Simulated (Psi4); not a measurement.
Field calculation, with input and output: SiHClOF

The run: field calculation of SiHClOF, multiplicity 2, SMILES O[Si](F)Cl. Method and program: ZAPT2/cc-pV(T+d)Z, ROHF, DKH3, in an applied electric field (Psi4 1.11).

The run did not end well. The geometry comes from this level: PBE0-D4/def2-TZVP.

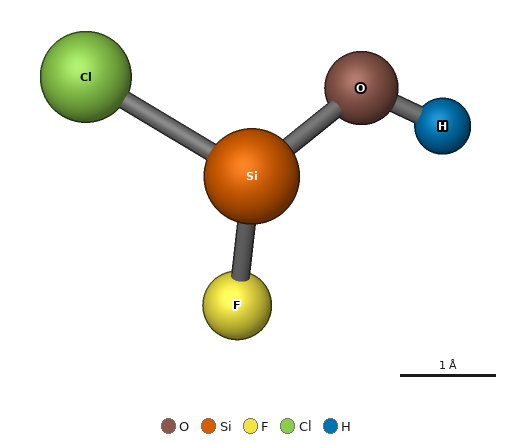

*The structure as given in the input (ball-and-stick view, seen at a tilt).*

Bond lengths as drawn: Cl–Si 2.04 Å, F–Si 1.60 Å, H–O 0.96 Å and O–Si 1.63 Å.

## Input (job.inp)
```
memory 1600 MB

molecule {
  0 2
  O
  Si 1 1.630402
  F 2 1.596132 1 109.7347
  Cl 2 2.040233 3 108.82906 1 116.4759
  H 1 0.96026 2 117.86582 3 -51.28759
  units angstrom
  symmetry c1
  no_reorient
  no_com
}

set basis cc-pV(T+d)Z
set reference rohf
set scf_type df
set freeze_core true
set perturb_h true
set perturb_with dipole
set perturb_dipole [0.0, 0.005, 0.0]
set puream false
set scf_initial_accelerator adiis
set relativistic dkh
set dkh_order 3

energy('zapt2')
```

Run on 1 thread of Intel Xeon (Granite Rapids), 192 GiB of memory available, shared host.

Run as:
```bash
psi4 -i job.inp -o job.out -n 1
```

## Log
```
Psi4 1.11 release

Relativistic analytic gradients are not implemented yet, re-routing to finite differences.

   => Loading Basis Set <=

    Name: CC-PV(T+D)Z
    Role: ORBITAL
    Keyword: BASIS

         ---------------------------------------------------------
                                   SCF
                             ROHF Reference
                        1 Threads,   1525 MiB Core
         ---------------------------------------------------------

  ==> Geometry <==

    Molecular point group: c1
    Full point group: C1

    Geometry (in Angstrom), charge = 0, multiplicity = 2:

       Center              X                  Y                   Z               Mass
    ------------   -----------------  -----------------  -----------------  -----------------
         O            0.604131997139    -0.027905066904    -1.656953821914    15.994914619570
         SI           0.604131997139    -0.027905066904    -0.026551821914    27.976926534650
         F            0.604131997139    -1.530290197041     0.512406694269    18.998403162730
         CL          -1.124394465528     0.882594157934     0.561443181229    34.968852682000
         H            1.266534290347    -0.558824974713    -2.105781763384     1.007825032230

  Running in c1 symmetry.

  Rotational constants: A =      0.24210  B =      0.11823  C =      0.08497 [cm^-1]
  Rotational constants: A =   7257.96960  B =   3544.34758  C =   2547.46026 [MHz]
  Nuclear repulsion =  217.611789276183998

  Charge       = 0
  Multiplicity = 2
  Electrons    = 49
  Nalpha       = 25
  Nbeta        = 24

  ==> Algorithm <==

  SCF Algorithm Type is DF.
  DIIS enabled.
  MOM disabled.
  Fractional occupation disabled.
  Guess Type is SAD.
  Energy threshold   = 1.00e-08
  Density threshold  = 1.00e-08
  Integral threshold = 1.00e-12

  ==> Primary Basis <==

  Basis Set: CC-PV(T+D)Z
    Blend: CC-PV(T+D)Z
    Number of shells: 52
    Number of basis functions: 175
    Number of Cartesian functions: 175
    Spherical Harmonics?: false
    Max angular momentum: 3

   => Loading Basis Set <=

    Name: (CC-PV(T+D)Z AUX)
    Role: JKFIT
    Keyword: DF_BASIS_SCF

   => Loading Basis Set <=

    Name: (CC-PV(T+D)Z AUX)
    Role: DECON
    Keyword: BASIS_RELATIVISTIC

  ==> Integral Setup <==

  DFHelper Memory: AOs need 0.128 GiB; user supplied 1.118 GiB.
  SCF_SUBTYPE=INCORE selected. In-core MEM_DF algorithm will be used.
  Using in-core AOs.

  ==> MemDFJK: Density-Fitted J/K Matrices <==

    J tasked:                   Yes
    K tasked:                   Yes
    wK tasked:                   No
    Memory [MiB]:              1144
    Algorithm:                 Core
    Schwarz Cutoff:           1E-12
    Mask sparsity (%):       2.1355
    Fitting Condition:        1E-10

   => Auxiliary Basis Set <=

  Basis Set: (CC-PV(T+D)Z AUX)
    Blend: CC-PVTZ-JKFIT
    Number of shells: 134
    Number of basis functions: 517
    Number of Cartesian functions: 517
    Spherical Harmonics?: false
    Max angular momentum: 4

  Perturbing V by 0.005000 mu(y).
    Computing 3-order Douglas-Kroll-Hess integrals.
    Adding Douglas-Kroll-Hess corrections to the potential integrals.
  Minimum eigenvalue in the overlap matrix is 5.3294258250E-04.
  Reciprocal condition number of the overlap matrix is 5.9773416805E-05.
    Using symmetric orthogonalization.

  ==> Pre-Iterations <==

  SCF Guess: Superposition of Atomic Densities via on-the-fly atomic UHF (no occupation information).

   -------------------------
    Irrep   Nso     Nmo
   -------------------------
     A        175     175
   -------------------------
    Total     175     175
   -------------------------

  ==> Iterations <==

                           Total Energy        Delta E     RMS |[F,P]|

   @DF-ROHF iter SAD:  -924.57401967037868   -9.24574e+02   0.00000e+00
   @DF-ROHF iter   1:  -925.30842073970553   -7.34401e-01   2.30468e-03 DIIS
   @DF-ROHF iter   2:  -925.37887179217068   -7.04511e-02   1.56095e-03 DIIS
   @DF-ROHF iter   3:  -925.42393181500233   -4.50600e-02   1.67775e-04 DIIS
   @DF-ROHF iter   4:  -925.42510909002749   -1.17728e-03   5.22187e-05 DIIS
   @DF-ROHF iter   5:  -925.42522216197790   -1.13072e-04   1.78752e-05 DIIS
   @DF-ROHF iter   6:  -925.42523343597850   -1.12740e-05   6.13761e-06 DIIS
   @DF-ROHF iter   7:  -925.42523513722244   -1.70124e-06   1.66088e-06 DIIS
   @DF-ROHF iter   8:  -925.42523533411099   -1.96889e-07   4.90270e-07 DIIS
   @DF-ROHF iter   9:  -925.42523535042369   -1.63127e-08   1.15808e-07 DIIS
   @DF-ROHF iter  10:  -925.42523535130067   -8.76980e-10   3.70554e-08 DIIS
   @DF-ROHF iter  11:  -925.42523535137298   -7.23048e-11   1.01600e-08 DIIS
   @DF-ROHF iter  12:  -925.42523535138389   -1.09139e-11   2.46115e-09 DIIS
  Energy and wave function converged.

  ==> Post-Iterations <==

    Orbital Energies [Eh]
    ---------------------

    Doubly Occupied:

       1A   -105.197656     2A    -69.041862     3A    -26.321176
       4A    -20.605157     5A    -10.639011     6A     -8.048828
       7A     -8.047605     8A     -8.047585     9A     -6.242481
      10A     -4.325404    11A     -4.324890    12A     -4.324192
      13A     -1.601767    14A     -1.378778    15A     -1.119639
      16A     -0.784913    17A     -0.730663    18A     -0.678921
      19A     -0.673181    20A     -0.596364    21A     -0.574663
      22A     -0.559138    23A     -0.490869    24A     -0.488007

    Singly Occupied:

      25A     -0.161538

    Virtual:

      26A      0.129002    27A      0.163551    28A      0.175147
      29A      0.190845    30A      0.229541    31A      0.319657
      32A      0.336878    33A      0.350630    34A      0.359427
      35A      0.417648    36A      0.441359    37A      0.463586
      38A      0.466910    39A      0.494818    40A      0.509547
      41A      0.569130    42A      0.590754    43A      0.605363
      44A      0.670911    45A      0.671166    46A      0.697266
      47A      0.751517    48A      0.776435    49A      0.798693
      50A      0.847160    51A      0.882728    52A      0.957186
      53A      0.974927    54A      0.990844    55A      1.032932
      56A      1.038730    57A      1.055454    58A      1.120327
      59A      1.166022    60A      1.195794    61A      1.218985
      62A      1.249590    63A      1.251383    64A      1.259850
      65A      1.330516    66A      1.360728    67A      1.419149
      68A      1.453091    69A      1.496784    70A      1.508874
      71A      1.551351    72A      1.616689    73A      1.632944
      74A      1.766350    75A      1.797872    76A      1.800511
      77A      1.855717    78A      1.909018    79A      2.043274
      80A      2.068699    81A      2.088713    82A      2.099637
      83A      2.117374    84A      2.166234    85A      2.195029
      86A      2.216163    87A      2.242140    88A      2.287421
      89A      2.344759    90A      2.382414    91A      2.404530
      92A      2.407641    93A      2.463530    94A      2.505050
      95A      2.535267    96A      2.663810    97A      2.774983
      98A      2.811249    99A      2.820266   100A      2.853137
     101A      2.879808   102A      2.938778   103A      3.126575
     104A      3.386260   105A      3.444010   106A      3.535817
     107A      3.559215   108A      3.743590   109A      3.911343
     110A      3.946330   111A      4.048709   112A      4.095628
     113A      4.109954   114A      4.203962   115A      4.344738
     116A      4.359996   117A      4.376009   118A      4.381238
     119A      4.405123   120A      4.485287   121A      4.644652
     122A      4.669399   123A      4.839672   124A      4.860455
     125A      4.895781   126A      4.915819   127A      5.016388
     128A      5.091868   129A      5.427525   130A      5.529723
     131A      5.659931   132A      5.670152   133A      5.679762
     134A      5.859812   135A      5.877514   136A      5.970204
     137A      6.388589   138A      6.912876   139A      6.992767
     140A      6.998985   141A      7.034450   142A      7.129515
     143A      7.246760   144A      7.309174   145A      7.348662
     146A      7.392886   147A      7.398768   148A      7.420327
     149A      7.449770   150A      7.480040   151A      7.508125
     152A      7.619641   153A      8.127594   154A      8.588437
     155A      8.705835   156A      8.713350   157A      8.791515
     158A      8.811992   159A      8.876741   160A      8.914491
     161A      8.956611   162A      8.984657   163A      9.148137
     164A      9.205093   165A      9.219202   166A      9.240685
     167A      9.289706   168A      9.766393   169A      9.964635
     170A     10.327881   171A     13.500865   172A     14.371183
     173A     16.707188   174A     21.396458   175A     22.411503

    Final Occupation by Irrep:
              A
    DOCC [    24 ]
    SOCC [     1 ]
    NA   [    25 ]
    NB   [    24 ]

  @DF-ROHF Final Energy:  -925.42523535138389

   => Energetics <=

    Nuclear Repulsion Energy =            217.6117892761839983
    One-Electron Energy =               -1715.9953111230593095
    Two-Electron Energy =                 572.9582864954913930
    Total Energy =                       -925.4252353513838898

Computation Completed

Properties will be evaluated at   0.000000,   0.000000,   0.000000 [a0]

Properties computed using the SCF density matrix

 Multipole Moments:

 ------------------------------------------------------------------------------------
     Multipole            Electronic (a.u.)      Nuclear  (a.u.)        Total (a.u.)
 ------------------------------------------------------------------------------------

 L = 1.  Multiply by 2.5417464519 to convert [e a0] to [Debye]
 Dipole X            :         -0.8272773            1.6628084            0.8355310
 Dipole Y            :         -0.3448578            0.1110261           -0.2338318
 Dipole Z            :          2.5820320           -2.9799914           -0.3979593
 Magnitude           :                                                    0.9545475

 ------------------------------------------------------------------------------------

	total time  =          3 seconds =       0.05 minutes
   => Loading Basis Set <=

    Name: (CC-PV(T+D)Z AUX)
    Role: DECON
    Keyword: BASIS_RELATIVISTIC

 MINTS: Wrapper to libmints.

   Calculation information:
      Number of threads:                 1
      Number of atoms:                   5
      Number of AO shells:              52
      Number of SO shells:              52
      Number of primitives:            182
      Number of atomic orbitals:       175
      Number of basis functions:       175

      Number of irreps:                  1
      Integral cutoff                 1.00e-12
      Number of functions per irrep: [ 175 ]

 OEINTS: Overlap, kinetic, potential, dipole, and quadrupole integrals
         stored in file 35.

      Computing two-electron integrals...done
      Computed 89110541 non-zero two-electron integrals.
        Stored in file 33.

         ---------------------------------------------------------
                          Configuration Interaction
                            (a 'D E T C I' module)

         ---------------------------------------------------------

Warning: iopen=0,opentype!=closed. Making iopen=1

   ==> Parameters <==

    EX LEVEL       =       25      H0 BLOCKSIZE  =        1
    VAL EX LEVEL   =        0      H0 GUESS SIZE =        1
    H0COUPLINGSIZE =        0      H0 COUPLING   =       NO
    MAXITER        =       24      NUM PRINT     =       20
    NUM ROOTS      =        1      ICORE         =        1
    PRINT LVL      =        1      FCI           =      YES
    R CONV         = 1.00e-04      MIXED         =      YES
    E CONV         = 1.00e-06      MIXED4        =      YES
    R4S            =       NO      REPL OTF      =       NO
    DIAG METHOD    =      SEM      FOLLOW ROOT   =        0
    PRECONDITIONER = DAVIDSON      UPDATE        = DAVIDSON
    S              =   0.5000      Ms0           =       NO
    GUESS VECTOR   =     UNIT      OPENTYPE      = HIGHSPIN
    COLLAPSE SIZE  =        1      HD AVG        = ORB_ENER
MPN options:
    MPN            =      YES      MPN SCHMIDT   =       NO
    ZAPTN          =      YES      MPN WIGNER    =      YES
    PERT Z         =   1.0000
    MAX NUM VECS   =        2      REF SYM       =     AUTO
    IOPEN        =      YES

    EX ALLOW       =  1  1  1  1  1  1  1  1  1  1  1  1  1  1  1  1  1  1  1  1  1  1  1  1  1
    STATE AVERAGE  =  0(1.00)

   ==> CI Orbital and Space information <==

   ------------------------------------
               Space    Total     A
   ------------------------------------
                 Nso      175   175
                 Nmo      175   175
               Ndocc       24    24
               Nsocc        1     1
   ------------------------------------
              CI Spaces
   ------------------------------------
        Dropped DOCC       12    12
              Active      163   163
        Dropped UOCC        0     0
   ------------------------------------

   ==> Setting up CI strings <==
```

## What the run reported

| quantity | value |
| --- | --- |
| outcome | stopped at the time limit |
| wall time | 4 min |
| peak memory | 0.85 GiB |

Settings chosen away from the usual ones: puream set to false; scf_initial_accelerator set to adiis. The run was cut off by its time limit, so the output is incomplete.
